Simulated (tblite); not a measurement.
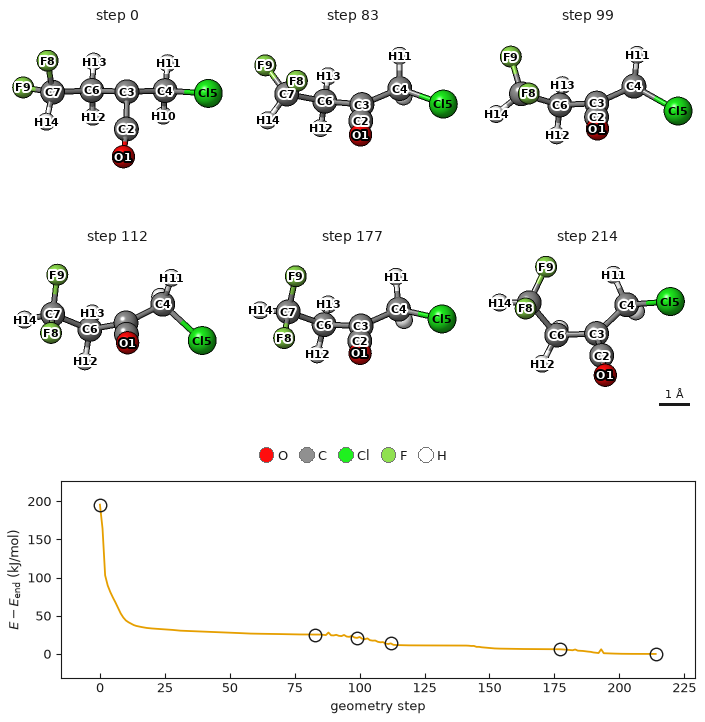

Frames of a relaxation of C5H5ClF2O (charge +1, multiplicity 2), marked on the history of the run. A ball-and-stick model, seen from a free direction.

Level of theory: GFN2-xTB geometry optimisation, gas phase (tblite). 

What happens along the run?

Answer. The energy falls by 195.6 kJ/mol in 214 geometry steps. F9 moves most after the best rigid fit: 2.35 Å. Largest moves by element: F 2.35 Å, H 1.84 Å, C 0.82 Å, Cl 0.51 Å, O 0.45 Å. Some distances before and after: C2–C3 1.471 → 1.342 Å, O1–C2 1.209 → 1.134 Å, C7–F9 1.406 → 1.347 Å, C6–C7 1.505 → 1.553 Å. Among the angles between lasting bonds that change: C2–C3–C4 108.1° → 122.3°, C4–C3–C6 111.0° → 119.6°, C2–C3–C6 109.1° → 117.7°. Among other motions, groups turn about C6–C7 by about 115°. The run took 1.6 s on 1 thread of Arm Neoverse V1, on a shared host. From step 0 to 83: O and F atoms move most (0.87 Å), energy −170.3 kJ/mol. From step 83 to 99: F and H atoms move most (0.47 Å), energy −4.30 kJ/mol. From step 99 to 112: F atoms move most (0.68 Å), energy −7.20 kJ/mol. From step 112 to 177: Cl5 moves most (1.07 Å), energy −7.69 kJ/mol. From step 177 to 214: O1 moves most (1.04 Å), energy −6.14 kJ/mol.

```
step  E − E(0), kJ/mol
   0              0.00
   1            -31.29
   2            -92.59
   3           -105.98
   4           -114.56
   5           -121.73
   6           -128.32
   7           -135.40
   8           -142.56
   9           -147.89
  10           -151.76
  21           -162.50
  31           -165.12
  42           -166.66
  53           -168.08
  64           -169.32
  74           -169.87
  85           -170.24
  96           -173.22
 107           -179.69
 117           -184.20
 128           -184.47
 139           -184.53
 150           -187.99
 160           -189.07
 171           -189.20
 182           -190.78
 193           -189.47
 203           -195.49
 214           -195.61
```
